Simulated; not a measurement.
# Run report: CH5AlF2OS, molecular dynamics (part 1 of 4)

System: CH5AlF2OS.
Method: UKS B3LYP/6-31G.

It belongs to a series of runs on one base structure; here: dynamics from the highest image of the converged band. Figures and captions count atoms from 1; the log counts them from 0 in places.

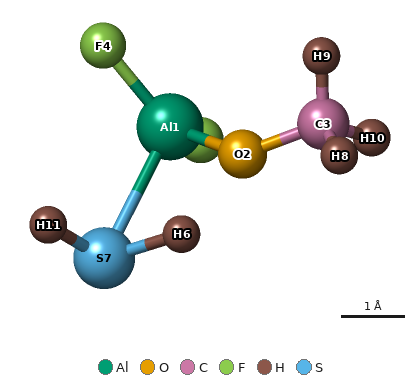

**Figure 1.** The structure as given in the input (ball-and-stick view, seen at a tilt; atoms are numbered from 1 in the order of the input). Sticks mark near contacts.

## Key numbers

```tsv
quantity	value
outcome	finished
mean temperature over the second half	225 K
trajectory	88 steps, 44 fs
ensemble	nve
temperature in the input	300.0 K
time step	0.5 fs
potential energy (last step)	−26033.3453 eV
mean-field energy (last step)	−26033.3453 eV
largest force (length of the vector) (last step)	1.105 eV/Å
hardware	2 threads of Intel Xeon @ 2.50GHz (Skylake/Cascade Lake), 16 GiB of memory available, shared host
wall time	6.1 min (CPU time 12 min)
peak memory	0.28 GiB
```

So short a trajectory is not equilibrated.

## The input
```yaml
crystal:
  periodic: [false, false, false]
  atoms:
    - { symbol: Al, position_ang: [-0.113454, 0.872681, 1.042117] }
    - { symbol: O, position_ang: [-0.051448, -0.38827, -0.207388] }
    - { symbol: C, position_ang: [-0.857299, -1.5314, -0.564468] }
    - { symbol: F, position_ang: [-1.129242, 2.215007, 0.779791] }
    - { symbol: F, position_ang: [0.080643, 0.392558, 2.662908] }
    - { symbol: H, position_ang: [1.394612, 0.237793, -0.68087] }
    - { symbol: S, position_ang: [2.106751, 1.358503, -0.061384] }
    - { symbol: H, position_ang: [-0.489441, -1.92691, -1.514587] }
    - { symbol: H, position_ang: [-1.908399, -1.244819, -0.686542] }
    - { symbol: H, position_ang: [-0.781216, -2.312583, 0.20017] }
    - { symbol: H, position_ang: [1.748594, 2.327441, -0.969846] }
magnetization:
  spin_polarized: true
basis:
  gaussian: { orbitals: "6-31G" }
hamiltonian:
  xc: b3lyp
md:
  timestep: 0.5
  n_steps: 88
  ensemble: nve
  temperature: 300.0
  initial_velocities: maxwell_boltzmann
  seed: 11594
```

Run as:
```bash
dft run input.yaml --threads 2 --pin off --max-ram 3072MiB --backend cpu --events-out ev --progress --plain --runs-dir out
```

## The program's output
```
Engine: dft, x86_64-unknown-linux-gnu
Functional definition: B3LYP
  parameter a0 = 0.2
  parameter ax = 0.72
  parameter ac = 0.81
  exchange = (1 - a0 - ax)*slater_x + ax*b88_x + a0*exact_x
  correlation = (1 - ac)*vwn_rpa_c + ac*lyp_c
891 factors; integrals over basis functions are off by at most 1.6e-4 eV
mean field evaluation 1: about -26025.0884 eV, gradient 4.8e1 eV
mean field evaluation 2: about -26007.5844 eV, gradient 8.6e1 eV
mean field evaluation 4: about -26033.3686 eV, gradient 4.1e0 eV
mean field evaluation 8: about -26033.4220 eV, gradient 2.0e-2 eV
mean field -26033.42195204 eV, -956.7106106502 hartree, gradient 2.7e-5 eV, S^2 0.000000; 0 other end points of the search recorded, 0 dependent functions left out
the calculation of the forces begins
reference -26033.42223852 eV, -956.7106211783 hartree; 33, 33 occupied and 39, 39 virtual orbitals, 891 factors
md step     0: t =     0.00 fs  T =   300.0 K  F+E_penalty+E_count = -26033.42195204 eV  E_kin = 0.349002 eV  conserved = -26033.07295004 eV  (27 SCF iters)
these checks for a lower state are left out or cut short: starts, cluster_reference, orbital_swaps, neighbouring_geometries, increment
891 factors; integrals over basis functions are off by at most 1.6e-4 eV
mean field evaluation 16: about -26033.4213 eV, gradient 5.0e-1 eV
mean field -26033.41743245 eV, -956.7104445584 hartree, gradient 9.3e-6 eV, S^2 0.000000; 0 other end points of the search recorded, 0 dependent functions left out
the calculation of the forces begins
reference -26033.41771913 eV, -956.7104550936 hartree; 33, 33 occupied and 39, 39 virtual orbitals, 891 factors
md step     1: t =     0.50 fs  T =   296.2 K  F+E_penalty+E_count = -26033.41743245 eV  E_kin = 0.344559 eV  conserved = -26033.07287390 eV  (30 SCF iters)
[... from here on the SCF iterations and repeated set-up lines of each step are left out, up to the last step ...]
md step     2: t =     1.00 fs  T =   285.5 K  F+E_penalty+E_count = -26033.40479725 eV  E_kin = 0.332124 eV  conserved = -26033.07267372 eV  (29 SCF iters)
md step     3: t =     1.50 fs  T =   270.6 K  F+E_penalty+E_count = -26033.38716639 eV  E_kin = 0.314756 eV  conserved = -26033.07241033 eV  (30 SCF iters)
md step     4: t =     2.00 fs  T =   254.8 K  F+E_penalty+E_count = -26033.36864353 eV  E_kin = 0.296476 eV  conserved = -26033.07216788 eV  (25 SCF iters)
md step     5: t =     2.50 fs  T =   241.5 K  F+E_penalty+E_count = -26033.35301181 eV  E_kin = 0.280990 eV  conserved = -26033.07202218 eV  (25 SCF iters)
md step     6: t =     3.00 fs  T =   232.6 K  F+E_penalty+E_count = -26033.34256064 eV  E_kin = 0.270551 eV  conserved = -26033.07200953 eV  (25 SCF iters)
md step     7: t =     3.50 fs  T =   228.1 K  F+E_penalty+E_count = -26033.33751971 eV  E_kin = 0.265407 eV  conserved = -26033.07211283 eV  (25 SCF iters)
md step     8: t =     4.00 fs  T =   227.0 K  F+E_penalty+E_count = -26033.33630498 eV  E_kin = 0.264030 eV  conserved = -26033.07227518 eV  (25 SCF iters)
md step     9: t =     4.50 fs  T =   226.9 K  F+E_penalty+E_count = -26033.33638006 eV  E_kin = 0.263950 eV  conserved = -26033.07242993 eV  (25 SCF iters)
md step    10: t =     5.00 fs  T =   225.9 K  F+E_penalty+E_count = -26033.33529225 eV  E_kin = 0.262766 eV  conserved = -26033.07252645 eV  (25 SCF iters)
md step    11: t =     5.50 fs  T =   222.6 K  F+E_penalty+E_count = -26033.33148381 eV  E_kin = 0.258943 eV  conserved = -26033.07254108 eV  (25 SCF iters)
md step    12: t =     6.00 fs  T =   216.8 K  F+E_penalty+E_count = -26033.32468637 eV  E_kin = 0.252210 eV  conserved = -26033.07247670 eV  (24 SCF iters)
md step    13: t =     6.50 fs  T =   209.3 K  F+E_penalty+E_count = -26033.31588871 eV  E_kin = 0.243531 eV  conserved = -26033.07235780 eV  (25 SCF iters)
md step    14: t =     7.00 fs  T =   201.8 K  F+E_penalty+E_count = -26033.30695510 eV  E_kin = 0.234733 eV  conserved = -26033.07222254 eV  (24 SCF iters)
md step    15: t =     7.50 fs  T =   195.9 K  F+E_penalty+E_count = -26033.30001434 eV  E_kin = 0.227900 eV  conserved = -26033.07211441 eV  (24 SCF iters)
md step    16: t =     8.00 fs  T =   193.2 K  F+E_penalty+E_count = -26033.29677747 eV  E_kin = 0.224710 eV  conserved = -26033.07206773 eV  (24 SCF iters)
md step    17: t =     8.50 fs  T =   194.2 K  F+E_penalty+E_count = -26033.29799520 eV  E_kin = 0.225898 eV  conserved = -26033.07209707 eV  (24 SCF iters)
md step    18: t =     9.00 fs  T =   198.6 K  F+E_penalty+E_count = -26033.30322841 eV  E_kin = 0.231036 eV  conserved = -26033.07219202 eV  (24 SCF iters)
md step    19: t =     9.50 fs  T =   205.2 K  F+E_penalty+E_count = -26033.31099986 eV  E_kin = 0.238675 eV  conserved = -26033.07232471 eV  (24 SCF iters)
md step    20: t =    10.00 fs  T =   212.1 K  F+E_penalty+E_count = -26033.31924188 eV  E_kin = 0.246785 eV  conserved = -26033.07245729 eV  (25 SCF iters)
md step    21: t =    10.50 fs  T =   217.8 K  F+E_penalty+E_count = -26033.32589556 eV  E_kin = 0.253343 eV  conserved = -26033.07255278 eV  (28 SCF iters)
md step    22: t =    11.00 fs  T =   220.8 K  F+E_penalty+E_count = -26033.32950203 eV  E_kin = 0.256920 eV  conserved = -26033.07258238 eV  (25 SCF iters)
md step    23: t =    11.50 fs  T =   221.0 K  F+E_penalty+E_count = -26033.32965039 eV  E_kin = 0.257116 eV  conserved = -26033.07253454 eV  (25 SCF iters)
md step    24: t =    12.00 fs  T =   218.9 K  F+E_penalty+E_count = -26033.32713610 eV  E_kin = 0.254712 eV  conserved = -26033.07242416 eV  (25 SCF iters)
md step    25: t =    12.50 fs  T =   216.1 K  F+E_penalty+E_count = -26033.32370267 eV  E_kin = 0.251408 eV  conserved = -26033.07229478 eV  (25 SCF iters)
md step    26: t =    13.00 fs  T =   214.2 K  F+E_penalty+E_count = -26033.32136350 eV  E_kin = 0.249161 eV  conserved = -26033.07220203 eV  (25 SCF iters)
md step    27: t =    13.50 fs  T =   214.3 K  F+E_penalty+E_count = -26033.32154227 eV  E_kin = 0.249354 eV  conserved = -26033.07218847 eV  (25 SCF iters)
md step    28: t =    14.00 fs  T =   216.8 K  F+E_penalty+E_count = -26033.32443063 eV  E_kin = 0.252171 eV  conserved = -26033.07225922 eV  (25 SCF iters)
md step    29: t =    14.50 fs  T =   220.5 K  F+E_penalty+E_count = -26033.32891153 eV  E_kin = 0.256531 eV  conserved = -26033.07238014 eV  (25 SCF iters)
md step    30: t =    15.00 fs  T =   224.0 K  F+E_penalty+E_count = -26033.33308330 eV  E_kin = 0.260587 eV  conserved = -26033.07249611 eV  (25 SCF iters)
md step    31: t =    15.50 fs  T =   225.7 K  F+E_penalty+E_count = -26033.33510454 eV  E_kin = 0.262546 eV  conserved = -26033.07255888 eV  (25 SCF iters)
md step    32: t =    16.00 fs  T =   224.7 K  F+E_penalty+E_count = -26033.33395594 eV  E_kin = 0.261413 eV  conserved = -26033.07254298 eV  (26 SCF iters)
md step    33: t =    16.50 fs  T =   221.3 K  F+E_penalty+E_count = -26033.32984590 eV  E_kin = 0.257394 eV  conserved = -26033.07245151 eV  (25 SCF iters)
md step    34: t =    17.00 fs  T =   216.5 K  F+E_penalty+E_count = -26033.32417353 eV  E_kin = 0.251862 eV  conserved = -26033.07231174 eV  (25 SCF iters)
md step    35: t =    17.50 fs  T =   212.3 K  F+E_penalty+E_count = -26033.31910943 eV  E_kin = 0.246943 eV  conserved = -26033.07216628 eV  (25 SCF iters)
md step    36: t =    18.00 fs  T =   210.5 K  F+E_penalty+E_count = -26033.31692285 eV  E_kin = 0.244860 eV  conserved = -26033.07206239 eV  (25 SCF iters)
md step    37: t =    18.50 fs  T =   212.5 K  F+E_penalty+E_count = -26033.31923041 eV  E_kin = 0.247191 eV  conserved = -26033.07203931 eV  (25 SCF iters)
md step    38: t =    19.00 fs  T =   218.6 K  F+E_penalty+E_count = -26033.32638496 eV  E_kin = 0.254272 eV  conserved = -26033.07211316 eV  (25 SCF iters)
md step    39: t =    19.50 fs  T =   227.8 K  F+E_penalty+E_count = -26033.33722927 eV  E_kin = 0.264961 eV  conserved = -26033.07226843 eV  (25 SCF iters)
md step    40: t =    20.00 fs  T =   238.0 K  F+E_penalty+E_count = -26033.34933982 eV  E_kin = 0.276878 eV  conserved = -26033.07246168 eV  (24 SCF iters)
md step    41: t =    20.50 fs  T =   246.8 K  F+E_penalty+E_count = -26033.35970867 eV  E_kin = 0.287074 eV  conserved = -26033.07263512 eV  (25 SCF iters)
md step    42: t =    21.00 fs  T =   251.8 K  F+E_penalty+E_count = -26033.36565105 eV  E_kin = 0.292917 eV  conserved = -26033.07273403 eV  (30 SCF iters)
md step    43: t =    21.50 fs  T =   251.8 K  F+E_penalty+E_count = -26033.36565916 eV  E_kin = 0.292935 eV  conserved = -26033.07272417 eV  (29 SCF iters)
md step    44: t =    22.00 fs  T =   247.0 K  F+E_penalty+E_count = -26033.35994034 eV  E_kin = 0.287340 eV  conserved = -26033.07260069 eV  (28 SCF iters)
md step    45: t =    22.50 fs  T =   239.0 K  F+E_penalty+E_count = -26033.35046995 eV  E_kin = 0.278074 eV  conserved = -26033.07239609 eV  (25 SCF iters)
md step    46: t =    23.00 fs  T =   230.6 K  F+E_penalty+E_count = -26033.34047382 eV  E_kin = 0.268300 eV  conserved = -26033.07217431 eV  (24 SCF iters)
md step    47: t =    23.50 fs  T =   224.7 K  F+E_penalty+E_count = -26033.33342358 eV  E_kin = 0.261410 eV  conserved = -26033.07201340 eV  (25 SCF iters)
md step    48: t =    24.00 fs  T =   223.4 K  F+E_penalty+E_count = -26033.33182669 eV  E_kin = 0.259851 eV  conserved = -26033.07197574 eV  (25 SCF iters)
md step    49: t =    24.50 fs  T =   227.1 K  F+E_penalty+E_count = -26033.33627017 eV  E_kin = 0.264191 eV  conserved = -26033.07207892 eV  (25 SCF iters)
md step    50: t =    25.00 fs  T =   234.6 K  F+E_penalty+E_count = -26033.34515576 eV  E_kin = 0.272872 eV  conserved = -26033.07228404 eV  (25 SCF iters)
md step    51: t =    25.50 fs  T =   243.1 K  F+E_penalty+E_count = -26033.35528569 eV  E_kin = 0.282771 eV  conserved = -26033.07251473 eV  (25 SCF iters)
md step    52: t =    26.00 fs  T =   249.6 K  F+E_penalty+E_count = -26033.36304021 eV  E_kin = 0.290351 eV  conserved = -26033.07268956 eV  (27 SCF iters)
md step    53: t =    26.50 fs  T =   251.8 K  F+E_penalty+E_count = -26033.36564366 eV  E_kin = 0.292891 eV  conserved = -26033.07275262 eV  (27 SCF iters)
md step    54: t =    27.00 fs  T =   248.7 K  F+E_penalty+E_count = -26033.36204343 eV  E_kin = 0.289353 eV  conserved = -26033.07269028 eV  (27 SCF iters)
md step    55: t =    27.50 fs  T =   241.2 K  F+E_penalty+E_count = -26033.35314998 eV  E_kin = 0.280622 eV  conserved = -26033.07252766 eV  (27 SCF iters)
md step    56: t =    28.00 fs  T =   231.3 K  F+E_penalty+E_count = -26033.34144904 eV  E_kin = 0.269129 eV  conserved = -26033.07232034 eV  (26 SCF iters)
md step    57: t =    28.50 fs  T =   221.8 K  F+E_penalty+E_count = -26033.33014832 eV  E_kin = 0.258014 eV  conserved = -26033.07213384 eV  (27 SCF iters)
md step    58: t =    29.00 fs  T =   215.0 K  F+E_penalty+E_count = -26033.32214828 eV  E_kin = 0.250124 eV  conserved = -26033.07202456 eV  (27 SCF iters)
md step    59: t =    29.50 fs  T =   212.4 K  F+E_penalty+E_count = -26033.31915879 eV  E_kin = 0.247137 eV  conserved = -26033.07202162 eV  (26 SCF iters)
md step    60: t =    30.00 fs  T =   214.1 K  F+E_penalty+E_count = -26033.32124380 eV  E_kin = 0.249127 eV  conserved = -26033.07211729 eV  (26 SCF iters)
md step    61: t =    30.50 fs  T =   218.9 K  F+E_penalty+E_count = -26033.32692018 eV  E_kin = 0.254644 eV  conserved = -26033.07227623 eV  (27 SCF iters)
md step    62: t =    31.00 fs  T =   224.6 K  F+E_penalty+E_count = -26033.33370562 eV  E_kin = 0.261256 eV  conserved = -26033.07244953 eV  (27 SCF iters)
md step    63: t =    31.50 fs  T =   228.9 K  F+E_penalty+E_count = -26033.33888418 eV  E_kin = 0.266293 eV  conserved = -26033.07259125 eV  (26 SCF iters)
md step    64: t =    32.00 fs  T =   230.0 K  F+E_penalty+E_count = -26033.34024287 eV  E_kin = 0.267576 eV  conserved = -26033.07266680 eV  (27 SCF iters)
md step    65: t =    32.50 fs  T =   226.9 K  F+E_penalty+E_count = -26033.33662741 eV  E_kin = 0.263970 eV  conserved = -26033.07265747 eV  (27 SCF iters)
md step    66: t =    33.00 fs  T =   219.8 K  F+E_penalty+E_count = -26033.32823952 eV  E_kin = 0.255676 eV  conserved = -26033.07256357 eV  (30 SCF iters)
md step    67: t =    33.50 fs  T =   209.9 K  F+E_penalty+E_count = -26033.31662308 eV  E_kin = 0.244216 eV  conserved = -26033.07240684 eV  (26 SCF iters)
md step    68: t =    34.00 fs  T =   199.5 K  F+E_penalty+E_count = -26033.30429987 eV  E_kin = 0.232069 eV  conserved = -26033.07223051 eV  (27 SCF iters)
md step    69: t =    34.50 fs  T =   190.8 K  F+E_penalty+E_count = -26033.29408029 eV  E_kin = 0.221993 eV  conserved = -26033.07208765 eV  (26 SCF iters)
md step    70: t =    35.00 fs  T =   185.8 K  F+E_penalty+E_count = -26033.28822910 eV  E_kin = 0.216206 eV  conserved = -26033.07202279 eV  (25 SCF iters)
md step    71: t =    35.50 fs  T =   185.4 K  F+E_penalty+E_count = -26033.28778136 eV  E_kin = 0.215730 eV  conserved = -26033.07205132 eV  (24 SCF iters)
md step    72: t =    36.00 fs  T =   189.2 K  F+E_penalty+E_count = -26033.29229600 eV  E_kin = 0.220140 eV  conserved = -26033.07215643 eV  (25 SCF iters)
md step    73: t =    36.50 fs  T =   195.8 K  F+E_penalty+E_count = -26033.30012480 eV  E_kin = 0.227828 eV  conserved = -26033.07229636 eV  (26 SCF iters)
md step    74: t =    37.00 fs  T =   203.4 K  F+E_penalty+E_count = -26033.30906074 eV  E_kin = 0.236637 eV  conserved = -26033.07242345 eV  (26 SCF iters)
md step    75: t =    37.50 fs  T =   210.2 K  F+E_penalty+E_count = -26033.31708986 eV  E_kin = 0.244590 eV  conserved = -26033.07249965 eV  (26 SCF iters)
md step    76: t =    38.00 fs  T =   215.3 K  F+E_penalty+E_count = -26033.32299494 eV  E_kin = 0.250488 eV  conserved = -26033.07250656 eV  (27 SCF iters)
md step    77: t =    38.50 fs  T =   218.5 K  F+E_penalty+E_count = -26033.32664431 eV  E_kin = 0.254194 eV  conserved = -26033.07245007 eV  (26 SCF iters)
md step    78: t =    39.00 fs  T =   220.5 K  F+E_penalty+E_count = -26033.32889524 eV  E_kin = 0.256536 eV  conserved = -26033.07235925 eV  (26 SCF iters)
md step    79: t =    39.50 fs  T =   222.5 K  F+E_penalty+E_count = -26033.33114387 eV  E_kin = 0.258869 eV  conserved = -26033.07227487 eV  (27 SCF iters)
md step    80: t =    40.00 fs  T =   225.6 K  F+E_penalty+E_count = -26033.33468456 eV  E_kin = 0.262449 eV  conserved = -26033.07223569 eV  (26 SCF iters)
md step    81: t =    40.50 fs  T =   230.2 K  F+E_penalty+E_count = -26033.34011829 eV  E_kin = 0.267858 eV  conserved = -26033.07225988 eV  (26 SCF iters)
md step    82: t =    41.00 fs  T =   236.1 K  F+E_penalty+E_count = -26033.34705963 eV  E_kin = 0.274718 eV  conserved = -26033.07234134 eV  (26 SCF iters)
md step    83: t =    41.50 fs  T =   242.2 K  F+E_penalty+E_count = -26033.35423482 eV  E_kin = 0.281782 eV  conserved = -26033.07245304 eV  (26 SCF iters)
md step    84: t =    42.00 fs  T =   247.0 K  F+E_penalty+E_count = -26033.35990185 eV  E_kin = 0.287343 eV  conserved = -26033.07255903 eV  (25 SCF iters)
md step    85: t =    42.50 fs  T =   249.1 K  F+E_penalty+E_count = -26033.36240633 eV  E_kin = 0.289778 eV  conserved = -26033.07262819 eV  (26 SCF iters)
md step    86: t =    43.00 fs  T =   247.6 K  F+E_penalty+E_count = -26033.36068351 eV  E_kin = 0.288045 eV  conserved = -26033.07263899 eV  (27 SCF iters)
md step    87: t =    43.50 fs  T =   242.4 K  F+E_penalty+E_count = -26033.35459791 eV  E_kin = 0.282014 eV  conserved = -26033.07258406 eV  (27 SCF iters)
these checks for a lower state are left out or cut short: starts, cluster_reference, orbital_swaps, neighbouring_geometries, increment
891 factors; integrals over basis functions are off by at most 1.6e-4 eV
mean field -26033.34505188 eV, -956.7077846215 hartree, gradient 9.0e-6 eV, S^2 0.000000; 0 other end points of the search recorded, 0 dependent functions left out
the calculation of the forces begins
reference -26033.34534702 eV, -956.7077954677 hartree; 33, 33 occupied and 39, 39 virtual orbitals, 891 factors
891 factors; integrals over basis functions are off by at most 1.6e-4 eV
mean field evaluation 608: about -26033.3450 eV, gradient 3.9e-2 eV
mean field -26033.34505188 eV, -956.7077846215 hartree, gradient 9.0e-6 eV, S^2 0.000000; 1 other end points of the search recorded, 0 dependent functions left out
the calculation of the forces begins
reference -26033.34534702 eV, -956.7077954677 hartree; 33, 33 occupied and 39, 39 virtual orbitals, 891 factors
md step    88: t =    44.00 fs  T =   234.3 K  F+E_penalty+E_count = -26033.34505188 eV  E_kin = 0.272578 eV  conserved = -26033.07247359 eV  (30 SCF iters)
```

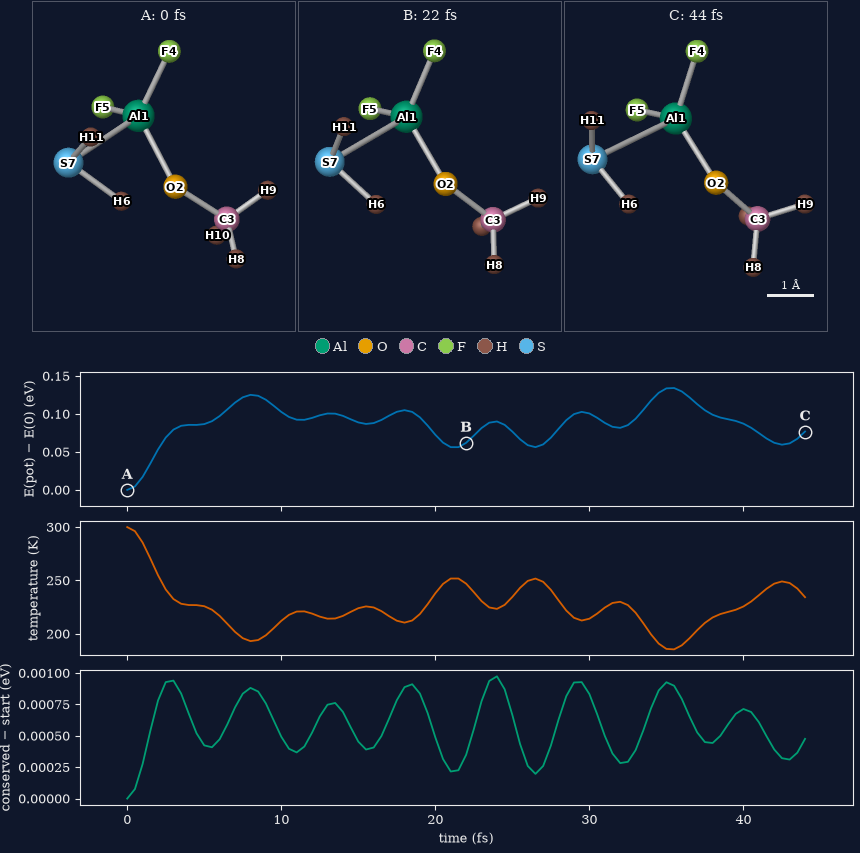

**Figure 2.** Frames of the molecular dynamics (ball-and-stick, seen at a tilt) above the curves, on which the letters mark them. The trajectory kept here has 89 frames over 44 fs. The temperature starts at 300 K, ranges from 185 to 300 K and averages 225 K over the second half. The potential energy ends 0.077 eV above its first value. The conserved quantity stays within 0.00097 eV. After an unweighted best fit of the last frame on the first, the root-mean-square displacement is 0.48 Å, and H6 has moved furthest (1.05 Å).

```
Total energy: -26033.34534702 eV, -956.7077954677 hartree
Atom 0 at    -0.201342     0.777903     0.973794 Å, force     0.298390     0.899029     0.569043 eV/Å
Atom 1 at    -0.285880    -0.391986    -0.237589 Å, force     0.004586    -0.516875    -0.437440 eV/Å
Atom 2 at    -0.933492    -1.655730    -0.361881 Å, force     0.270885    -0.408175    -0.964957 eV/Å
Atom 3 at    -1.038915     2.250542     0.799585 Å, force     0.093601     0.072288    -0.000957 eV/Å
Atom 4 at     0.063056     0.315896     2.596950 Å, force     0.068223     0.048944    -0.155670 eV/Å
Atom 5 at     2.118597     0.807596    -1.229094 Å, force    -0.100158     0.011037    -0.199164 eV/Å
Atom 6 at     2.249828     1.494035    -0.055701 Å, force    -0.233476     0.699621     0.176613 eV/Å
Atom 7 at    -0.307897    -2.305762    -1.019138 Å, force    -0.459196     0.291250     0.423009 eV/Å
Atom 8 at    -1.923736    -1.538823    -0.825258 Å, force     0.098720    -0.006928    -0.034847 eV/Å
```
